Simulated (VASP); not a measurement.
**Geometry relaxation, with input and output: H (part 1 of 6)**

- system: H (disordered cell, 20 atoms in the cell)
- method: Kohn-Sham DFT of a periodic cell, PBE with D3(BJ), VASP PAW PBE potentials, recommended, no spin polarisation (VASP 6.6.1)

It belongs to a series of runs on one base structure; here: start relaxed.

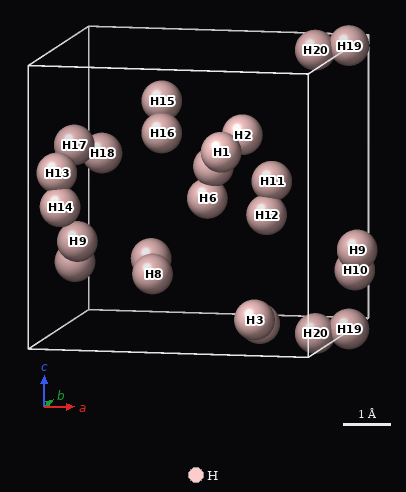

**Figure 1.** The starting structure (spheres-only view of the cell of the calculation, seen slightly off an axis; atoms are numbered from 1 in the order of the input).

Summary

- outcome: converged
- electrons treated: 20
- free energy: −67.3507 eV
- dispersion energy: −0.3801 eV
- Fermi energy: −7.174 eV
- gap on the k-point mesh: 8.44 eV
- pressure: 1.29 GPa
- final volume: 240.00 Å³
- largest force (length of the vector) at the end: 0.292 eV/Å
- hardware: 1 thread of Intel Xeon @ 2.90GHz (Ice Lake), 64 GiB of memory available, shared host
- wall time: 5.2 min
- peak memory: 0.31 GiB

Remarks

The k-point mesh is coarse for a cell of this size, so the results may not be converged.

INCAR
```
SYSTEM = H
ALGO     = Normal         ! electronic algorithm
EDIFF    = 1E-6           ! SCF threshold, eV
EDIFFG   = -0.3           ! ionic threshold
ENCUT    = 520            ! plane-wave cutoff, eV
GGA      = PE             ! functional
IBRION   = 2              ! ionic algorithm
ISIF     = 2              ! what is computed and relaxed
ISMEAR   = -1             ! smearing method
IVDW     = 12             ! dispersion correction
LASPH    = .TRUE.         ! aspherical terms in the spheres
LCHARG   = .FALSE.        ! write CHGCAR
LREAL    = Auto         
LWAVE    = .FALSE.        ! write WAVECAR
NELM     = 80             ! most SCF steps
NSW      = 35             ! ionic steps
PREC     = Accurate       ! precision mode
SIGMA    = 0.02           ! smearing width, eV
```

KPOINTS
```
k-points
0
G
  1 1 1
  0 0 0
```

POSCAR
```
H
1.0
    6.2144650000      0.0000000000      0.0000000000
    0.0000000000      6.2144650000      0.0000000000
    0.0000000000      0.0000000000      6.2144650000
H
20
Direct
    0.6857084000      0.0138676000      0.7128162000
    0.7419459000      0.1051863000      0.7635033000
    0.7796379000      0.1311923000      0.1077244000
    0.7736363000      0.2459901000      0.0784601000
    0.5809750000      0.3735147000      0.6096639000
    0.5563832000      0.3859915000      0.4942927000
    0.3145239000      0.5761794000      0.2487172000
    0.3428398000      0.4677830000      0.2097381000
    0.0278094000      0.6832340000      0.2852356000
    0.0020901000      0.7639578000      0.2022107000
    0.7430011000      0.5894334000      0.5323356000
    0.7289137000      0.5682214000      0.4164799000
    0.0443188000      0.2660227000      0.5851818000
    0.0596049000      0.2489151000      0.4688005000
    0.3542801000      0.5687914000      0.8070769000
    0.3653821000      0.5162854000      0.7012903000
    0.0137818000      0.6968680000      0.6233882000
    0.0962317000      0.7739044000      0.5868048000
    0.9532927000      0.8921210000      0.9750375000
    0.8376558000      0.8714095000      0.9586035000
```

Run as:
```bash
cat potpaw_PBE.64/H/POTCAR > POTCAR
mpirun -np 1 vasp_gam > vasp.out
```

OSZICAR
```
N       E                     dE             d eps       ncg     rms          rms(c)
DAV:   1     0.677489958845E+02    0.67749E+02   -0.72932E+03    42   0.706E+02
DAV:   2    -0.587652708445E+02   -0.12651E+03   -0.12319E+03    60   0.141E+02
DAV:   3    -0.716345858003E+02   -0.12869E+02   -0.12833E+02    52   0.544E+01
DAV:   4    -0.717441617390E+02   -0.10958E+00   -0.10955E+00    52   0.606E+00
DAV:   5    -0.717450243663E+02   -0.86263E-03   -0.86261E-03    60   0.537E-01    0.143E+01
DAV:   6    -0.678736871528E+02    0.38713E+01   -0.14227E+00    52   0.495E+00    0.795E+00
DAV:   7    -0.658100885755E+02    0.20636E+01   -0.35578E+00    52   0.821E+00    0.922E-01
DAV:   8    -0.658730610826E+02   -0.62973E-01   -0.99782E-02    47   0.162E+00    0.624E-01
DAV:   9    -0.658600697039E+02    0.12991E-01   -0.25179E-02    52   0.758E-01    0.147E-01
DAV:  10    -0.658607061311E+02   -0.63643E-03   -0.82217E-04    42   0.189E-01    0.471E-02
DAV:  11    -0.658607511454E+02   -0.45014E-04   -0.59037E-04    42   0.155E-01    0.270E-02
DAV:  12    -0.658607426075E+02    0.85379E-05   -0.60679E-05    52   0.465E-02    0.138E-02
DAV:  13    -0.658607203680E+02    0.22239E-04   -0.26006E-05    42   0.401E-02    0.478E-03
DAV:  14    -0.658607204504E+02   -0.82405E-07   -0.10484E-05    52   0.197E-02    0.257E-03
DAV:  15    -0.658607201655E+02    0.28489E-06   -0.56033E-07    39   0.424E-03
   1 F= -.66246041E+02 E0= -.66246041E+02  d E =-.662460E+02
       N       E                     dE             d eps       ncg     rms          rms(c)
DAV:   1    -0.660221896124E+02   -0.16147E+00   -0.76904E+00    42   0.150E+01    0.104E+00
DAV:   2    -0.660179362450E+02    0.42534E-02   -0.78504E-02    52   0.160E+00    0.609E-01
DAV:   3    -0.660147433070E+02    0.31929E-02   -0.12781E-02    42   0.517E-01    0.568E-02
DAV:   4    -0.660148416315E+02   -0.98325E-04   -0.88550E-04    52   0.164E-01    0.379E-02
DAV:   5    -0.660148477801E+02   -0.61485E-05   -0.40950E-05    47   0.356E-02    0.125E-02
DAV:   6    -0.660148535347E+02   -0.57546E-05   -0.11212E-05    52   0.195E-02    0.400E-03
DAV:   7    -0.660148535739E+02   -0.39143E-07   -0.74892E-07    39   0.534E-03
   2 F= -.66406966E+02 E0= -.66406966E+02  d E =-.160926E+00
       N       E                     dE             d eps       ncg     rms          rms(c)
DAV:   1    -0.660146447199E+02    0.20881E-03   -0.17072E-02    42   0.710E-01    0.471E-02
DAV:   2    -0.660146380963E+02    0.66236E-05   -0.18413E-04    52   0.772E-02    0.284E-02
DAV:   3    -0.660146306367E+02    0.74596E-05   -0.28395E-05    42   0.238E-02    0.236E-03
DAV:   4    -0.660146307628E+02   -0.12613E-06   -0.17248E-06    52   0.731E-03
   3 F= -.66407267E+02 E0= -.66407267E+02  d E =-.161226E+00
       N       E                     dE             d eps       ncg     rms          rms(c)
DAV:   1    -0.661267637192E+02   -0.11213E+00   -0.16237E+00    42   0.655E+00    0.393E-01
DAV:   2    -0.661277843639E+02   -0.10206E-02   -0.22258E-02    52   0.801E-01    0.249E-01
DAV:   3    -0.661275229420E+02    0.26142E-03   -0.15557E-03    42   0.192E-01    0.308E-02
DAV:   4    -0.661275583646E+02   -0.35423E-04   -0.25221E-04    52   0.820E-02    0.147E-02
DAV:   5    -0.661275541048E+02    0.42597E-05   -0.95781E-06    47   0.195E-02    0.499E-03
DAV:   6    -0.661275550269E+02   -0.92202E-06   -0.52599E-06    52   0.119E-02
   4 F= -.66518870E+02 E0= -.66518870E+02  d E =-.111603E+00
       N       E                     dE             d eps       ncg     rms          rms(c)
DAV:   1    -0.663652531383E+02   -0.23770E+00   -0.14516E+01    42   0.197E+01    0.118E+00
DAV:   2    -0.663722221910E+02   -0.69691E-02   -0.17836E-01    52   0.235E+00    0.742E-01
DAV:   3    -0.663694092258E+02    0.28130E-02   -0.14868E-02    47   0.564E-01    0.757E-02
DAV:   4    -0.663696233157E+02   -0.21409E-03   -0.16006E-03    52   0.216E-01    0.420E-02
DAV:   5    -0.663695965042E+02    0.26812E-04   -0.67043E-05    47   0.492E-02    0.127E-02
DAV:   6    -0.663696017776E+02   -0.52735E-05   -0.35685E-05    52   0.311E-02    0.481E-03
DAV:   7    -0.663696019952E+02   -0.21760E-06   -0.26165E-06    47   0.905E-03
   5 F= -.66757833E+02 E0= -.66757833E+02  d E =-.350566E+00
       N       E                     dE             d eps       ncg     rms          rms(c)
DAV:   1    -0.665048926948E+02   -0.13529E+00   -0.56444E+01    42   0.393E+01    0.232E+00
DAV:   2    -0.665294470130E+02   -0.24554E-01   -0.69617E-01    52   0.474E+00    0.148E+00
DAV:   3    -0.665142309305E+02    0.15216E-01   -0.53125E-02    47   0.992E-01    0.194E-01
DAV:   4    -0.665149061820E+02   -0.67525E-03   -0.33435E-03    52   0.309E-01    0.778E-02
DAV:   5    -0.665148329002E+02    0.73282E-04   -0.35440E-04    47   0.924E-02    0.176E-02
DAV:   6    -0.665148450870E+02   -0.12187E-04   -0.48109E-05    52   0.355E-02    0.801E-03
DAV:   7    -0.665148449909E+02    0.96089E-07   -0.38501E-06    42   0.111E-02
   6 F= -.66899348E+02 E0= -.66899348E+02  d E =-.492081E+00
       N       E                     dE             d eps       ncg     rms          rms(c)
DAV:   1    -0.665889224812E+02   -0.74077E-01   -0.70953E+00    42   0.142E+01    0.898E-01
DAV:   2    -0.665876166294E+02    0.13059E-02   -0.66668E-02    52   0.146E+00    0.550E-01
DAV:   3    -0.665850195492E+02    0.25971E-02   -0.86220E-03    50   0.470E-01    0.588E-02
DAV:   4    -0.665851702651E+02   -0.15072E-03   -0.14012E-03    52   0.202E-01    0.370E-02
DAV:   5    -0.665851509874E+02    0.19278E-04   -0.30353E-05    47   0.333E-02    0.165E-02
DAV:   6    -0.665851547472E+02   -0.37598E-05   -0.25740E-05    52   0.282E-02    0.403E-03
DAV:   7    -0.665851547579E+02   -0.10729E-07   -0.24308E-06    52   0.953E-03
   7 F= -.66970677E+02 E0= -.66970677E+02  d E =-.713291E-01
       N       E                     dE             d eps       ncg     rms          rms(c)
DAV:   1    -0.665927356408E+02   -0.75809E-02   -0.15084E+00    42   0.662E+00    0.413E-01
DAV:   2    -0.665925051246E+02    0.23052E-03   -0.14332E-02    52   0.680E-01    0.255E-01
DAV:   3    -0.665919390320E+02    0.56609E-03   -0.18539E-03    50   0.214E-01    0.252E-02
DAV:   4    -0.665919679526E+02   -0.28921E-04   -0.28602E-04    52   0.908E-02    0.171E-02
DAV:   5    -0.665919635412E+02    0.44114E-05   -0.66923E-06    47   0.156E-02    0.716E-03
DAV:   6    -0.665919641531E+02   -0.61187E-06   -0.57490E-06    60   0.132E-02
   8 F= -.66978266E+02 E0= -.66978266E+02  d E =-.789174E-01
       N       E                     dE             d eps       ncg     rms          rms(c)
DAV:   1    -0.666065824468E+02   -0.14619E-01   -0.40326E-01    42   0.352E+00    0.211E-01
DAV:   2    -0.666066031032E+02   -0.20656E-04   -0.46342E-03    52   0.392E-01    0.136E-01
DAV:   3    -0.666064331475E+02    0.16996E-03   -0.61837E-04    60   0.119E-01    0.149E-02
DAV:   4    -0.666064382610E+02   -0.51135E-05   -0.83426E-05    52   0.501E-02    0.104E-02
DAV:   5    -0.666064361377E+02    0.21233E-05   -0.35807E-06    52   0.981E-03    0.350E-03
DAV:   6    -0.666064361021E+02    0.35560E-07   -0.22311E-06    52   0.774E-03
   9 F= -.66992600E+02 E0= -.66992600E+02  d E =-.143340E-01
       N       E                     dE             d eps       ncg     rms          rms(c)
DAV:   1    -0.666392604336E+02   -0.32824E-01   -0.36186E+00    42   0.106E+01    0.630E-01
DAV:   2    -0.666395403973E+02   -0.27996E-03   -0.42455E-02    52   0.119E+00    0.408E-01
DAV:   3    -0.666379781917E+02    0.15622E-02   -0.53149E-03    60   0.352E-01    0.454E-02
DAV:   4    -0.666380348296E+02   -0.56638E-04   -0.76574E-04    52   0.151E-01    0.311E-02
DAV:   5    -0.666380168691E+02    0.17960E-04   -0.28475E-05    60   0.282E-02    0.109E-02
DAV:   6    -0.666380164359E+02    0.43323E-06   -0.19054E-05    52   0.226E-02    0.384E-03
DAV:   7    -0.666380164222E+02    0.13701E-07   -0.19319E-06    47   0.787E-03
  10 F= -.67023928E+02 E0= -.67023928E+02  d E =-.456620E-01
       N       E                     dE             d eps       ncg     rms          rms(c)
DAV:   1    -0.666522912681E+02   -0.14275E-01   -0.14348E+01    42   0.210E+01    0.124E+00
DAV:   2    -0.666549415895E+02   -0.26503E-02   -0.18262E-01    52   0.243E+00    0.813E-01
DAV:   3    -0.666484644183E+02    0.64772E-02   -0.18852E-02    50   0.665E-01    0.105E-01
DAV:   4    -0.666487600394E+02   -0.29562E-03   -0.29735E-03    52   0.293E-01    0.605E-02
DAV:   5    -0.666486969130E+02    0.63126E-04   -0.98087E-05    47   0.525E-02    0.213E-02
DAV:   6    -0.666486968681E+02    0.44891E-07   -0.60541E-05    60   0.400E-02    0.603E-03
DAV:   7    -0.666486969521E+02   -0.83955E-07   -0.48518E-06    47   0.124E-02
  11 F= -.67034840E+02 E0= -.67034840E+02  d E =-.565748E-01
       N       E                     dE             d eps       ncg     rms          rms(c)
DAV:   1    -0.666534567889E+02   -0.47599E-02   -0.16436E+00    42   0.706E+00    0.423E-01
DAV:   2    -0.666535437375E+02   -0.86949E-04   -0.19046E-02    42   0.796E-01    0.275E-01
DAV:   3    -0.666528205870E+02    0.72315E-03   -0.24343E-03    60   0.242E-01    0.301E-02
DAV:   4    -0.666528487906E+02   -0.28204E-04   -0.38742E-04    47   0.107E-01    0.211E-02
DAV:   5    -0.666528402892E+02    0.85014E-05   -0.12106E-05    60   0.189E-02    0.799E-03
DAV:   6    -0.666528399802E+02    0.30905E-06   -0.98750E-06    42   0.165E-02
  12 F= -.67038789E+02 E0= -.67038789E+02  d E =-.605232E-01
       N       E                     dE             d eps       ncg     rms          rms(c)
DAV:   1    -0.666581354206E+02   -0.52951E-02   -0.53439E-02    42   0.128E+00    0.765E-02
DAV:   2    -0.666581286572E+02    0.67634E-05   -0.55180E-04    42   0.134E-01    0.487E-02
DAV:   3    -0.666581066406E+02    0.22017E-04   -0.90307E-05    52   0.411E-02    0.577E-03
DAV:   4    -0.666581063961E+02    0.24456E-06   -0.60470E-06    47   0.133E-02
  13 F= -.67043988E+02 E0= -.67043988E+02  d E =-.519915E-02
       N       E                     dE             d eps       ncg     rms          rms(c)
DAV:   1    -0.666735675038E+02   -0.15461E-01   -0.48148E-01    42   0.384E+00    0.230E-01
DAV:   2    -0.666735235517E+02    0.43952E-04   -0.49998E-03    42   0.404E-01    0.146E-01
DAV:   3    -0.666733318757E+02    0.19168E-03   -0.78848E-04    52   0.122E-01    0.170E-02
DAV:   4    -0.666733301048E+02    0.17709E-05   -0.53158E-05    47   0.395E-02    0.118E-02
DAV:   5    -0.666733271532E+02    0.29516E-05   -0.73166E-06    60   0.123E-02    0.243E-03
DAV:   6    -0.666733272576E+02   -0.10439E-06   -0.12381E-06    34   0.596E-03
  14 F= -.67059011E+02 E0= -.67059011E+02  d E =-.202223E-01
       N       E                     dE             d eps       ncg     rms          rms(c)
DAV:   1    -0.667022097415E+02   -0.28883E-01   -0.19258E+00    42   0.767E+00    0.459E-01
DAV:   2    -0.667020192754E+02    0.19047E-03   -0.20114E-02    42   0.809E-01    0.293E-01
DAV:   3    -0.667012355665E+02    0.78371E-03   -0.31284E-03    52   0.243E-01    0.338E-02
DAV:   4    -0.667012299563E+02    0.56101E-05   -0.21110E-04    47   0.786E-02    0.235E-02
DAV:   5    -0.667012184036E+02    0.11553E-04   -0.28787E-05    60   0.244E-02    0.487E-03
DAV:   6    -0.667012188930E+02   -0.48946E-06   -0.52213E-06    42   0.116E-02
  15 F= -.67086525E+02 E0= -.67086525E+02  d E =-.477364E-01
       N       E                     dE             d eps       ncg     rms          rms(c)
DAV:   1    -0.667507585941E+02   -0.49540E-01   -0.76989E+00    42   0.153E+01    0.918E-01
DAV:   2    -0.667503455664E+02    0.41303E-03   -0.84073E-02    42   0.164E+00    0.586E-01
DAV:   3    -0.667471479868E+02    0.31976E-02   -0.11832E-02    52   0.478E-01    0.666E-02
DAV:   4    -0.667471562478E+02   -0.82610E-05   -0.81289E-04    42   0.154E-01    0.461E-02
DAV:   5    -0.667471141442E+02    0.42104E-04   -0.10819E-04    60   0.476E-02    0.952E-03
DAV:   6    -0.667471163656E+02   -0.22214E-05   -0.17136E-05    47   0.213E-02    0.500E-03
DAV:   7    -0.667471162160E+02    0.14957E-06   -0.68348E-07    44   0.524E-03
  16 F= -.67131739E+02 E0= -.67131739E+02  d E =-.929500E-01
       N       E                     dE             d eps       ncg     rms          rms(c)
DAV:   1    -0.668110916347E+02   -0.63975E-01   -0.30606E+01    42   0.306E+01    0.183E+00
DAV:   2    -0.668149338319E+02   -0.38422E-02   -0.39365E-01    42   0.349E+00    0.118E+00
DAV:   3    -0.668014216904E+02    0.13512E-01   -0.39897E-02    60   0.891E-01    0.161E-01
DAV:   4    -0.668017438230E+02   -0.32213E-03   -0.31124E-03    42   0.299E-01    0.869E-02
DAV:   5    -0.668016156156E+02    0.12821E-03   -0.35123E-04    60   0.861E-02    0.187E-02
DAV:   6    -0.668016254901E+02   -0.98746E-05   -0.44680E-05    42   0.354E-02    0.729E-03
DAV:   7    -0.668016254043E+02    0.85838E-07   -0.24289E-06    52   0.915E-03
  17 F= -.67185186E+02 E0= -.67185186E+02  d E =-.146397E+00
       N       E                     dE             d eps       ncg     rms          rms(c)
DAV:   1    -0.667350242346E+02    0.66601E-01   -0.11847E+02    42   0.601E+01    0.356E+00
DAV:   2    -0.668316974306E+02   -0.96673E-01   -0.23937E+00    42   0.821E+00    0.237E+00
DAV:   3    -0.667738391970E+02    0.57858E-01   -0.10580E-01    52   0.149E+00    0.686E-01
DAV:   4    -0.667745837293E+02   -0.74453E-03   -0.21607E-02    42   0.747E-01    0.165E-01
DAV:   5    -0.667743088875E+02    0.27484E-03   -0.16375E-03    52   0.193E-01    0.457E-02
DAV:   6    -0.667743519283E+02   -0.43041E-04   -0.15947E-04    42   0.699E-02    0.123E-02
DAV:   7    -0.667743516239E+02    0.30442E-06   -0.85049E-06    60   0.162E-02
  18 F= -.67157660E+02 E0= -.67157660E+02  d E =-.118871E+00
       N       E                     dE             d eps       ncg     rms          rms(c)
DAV:   1    -0.668195362941E+02   -0.45184E-01   -0.52013E+01    42   0.395E+01    0.236E+00
DAV:   2    -0.668355959547E+02   -0.16060E-01   -0.75562E-01    52   0.482E+00    0.155E+00
DAV:   3    -0.668115381136E+02    0.24058E-01   -0.58404E-02    50   0.111E+00    0.259E-01
DAV:   4    -0.668122442063E+02   -0.70609E-03   -0.58789E-03    52   0.407E-01    0.112E-01
DAV:   5    -0.668120262635E+02    0.21794E-03   -0.52909E-04    47   0.106E-01    0.253E-02
DAV:   6    -0.668120429180E+02   -0.16654E-04   -0.76361E-05    60   0.473E-02    0.894E-03
DAV:   7    -0.668120433717E+02   -0.45370E-06   -0.44925E-06    47   0.118E-02
  19 F= -.67195161E+02 E0= -.67195161E+02  d E =-.156373E+00
       N       E                     dE             d eps       ncg     rms          rms(c)
DAV:   1    -0.668330652192E+02   -0.21022E-01   -0.33342E+00    42   0.101E+01    0.610E-01
DAV:   2    -0.668330278678E+02    0.37351E-04   -0.38609E-02    47   0.112E+00    0.396E-01
DAV:   3    -0.668314182985E+02    0.16096E-02   -0.50088E-03    55   0.346E-01    0.436E-02
DAV:   4    -0.668314596360E+02   -0.41338E-04   -0.67363E-04    47   0.142E-01    0.312E-02
DAV:   5    -0.668314407789E+02    0.18857E-04   -0.31276E-05    52   0.282E-02    0.104E-02
DAV:   6    -0.668314405279E+02    0.25099E-06   -0.15705E-05    47   0.209E-02    0.354E-03
DAV:   7    -0.668314405059E+02    0.21955E-07   -0.10806E-06    52   0.584E-03
  20 F= -.67214071E+02 E0= -.67214071E+02  d E =-.189096E-01
       N       E                     dE             d eps       ncg     rms          rms(c)
DAV:   1    -0.668416193530E+02   -0.10179E-01   -0.45323E+00    42   0.118E+01    0.713E-01
DAV:   2    -0.668415851915E+02    0.34162E-04   -0.52799E-02    52   0.131E+00    0.463E-01
DAV:   3    -0.668393702079E+02    0.22150E-02   -0.66132E-03    42   0.400E-01    0.505E-02
DAV:   4    -0.668394357413E+02   -0.65533E-04   -0.93738E-04    52   0.169E-01    0.362E-02
DAV:   5    -0.668394102435E+02    0.25498E-04   -0.39255E-05    50   0.323E-02    0.122E-02
DAV:   6    -0.668394097334E+02    0.51008E-06   -0.21404E-05    52   0.243E-02    0.407E-03
DAV:   7    -0.668394097130E+02    0.20411E-07   -0.15913E-06    42   0.714E-03
  21 F= -.67221749E+02 E0= -.67221749E+02  d E =-.265877E-01
       N       E                     dE             d eps       ncg     rms          rms(c)
DAV:   1    -0.668561417783E+02   -0.16732E-01   -0.19368E+00    42   0.773E+00    0.467E-01
DAV:   2    -0.668559541612E+02    0.18762E-03   -0.21235E-02    52   0.840E-01    0.301E-01
DAV:   3    -0.668550723406E+02    0.88182E-03   -0.31409E-03    42   0.249E-01    0.350E-02
DAV:   4    -0.668550633399E+02    0.90007E-05   -0.20848E-04    52   0.771E-02    0.245E-02
DAV:   5    -0.668550498516E+02    0.13488E-04   -0.33217E-05    50   0.262E-02    0.377E-03
DAV:   6    -0.668550503263E+02   -0.47472E-06   -0.46668E-06    52   0.114E-02
  22 F= -.67237064E+02 E0= -.67237064E+02  d E =-.153146E-01
       N       E                     dE             d eps       ncg     rms          rms(c)
DAV:   1    -0.668875406584E+02   -0.32491E-01   -0.17327E+01    42   0.232E+01    0.138E+00
DAV:   2    -0.668882576829E+02   -0.71702E-03   -0.20988E-01    52   0.262E+00    0.897E-01
DAV:   3    -0.668801636894E+02    0.80940E-02   -0.25192E-02    42   0.701E-01    0.100E-01
DAV:   4    -0.668802196104E+02   -0.55921E-04   -0.14944E-03    52   0.209E-01    0.694E-02
DAV:   5    -0.668801242907E+02    0.95320E-04   -0.26853E-04    50   0.745E-02    0.902E-03
DAV:   6    -0.668801282675E+02   -0.39768E-05   -0.23598E-05    52   0.270E-02    0.676E-03
DAV:   7    -0.668801281193E+02    0.14822E-06   -0.96214E-07    39   0.648E-03
```
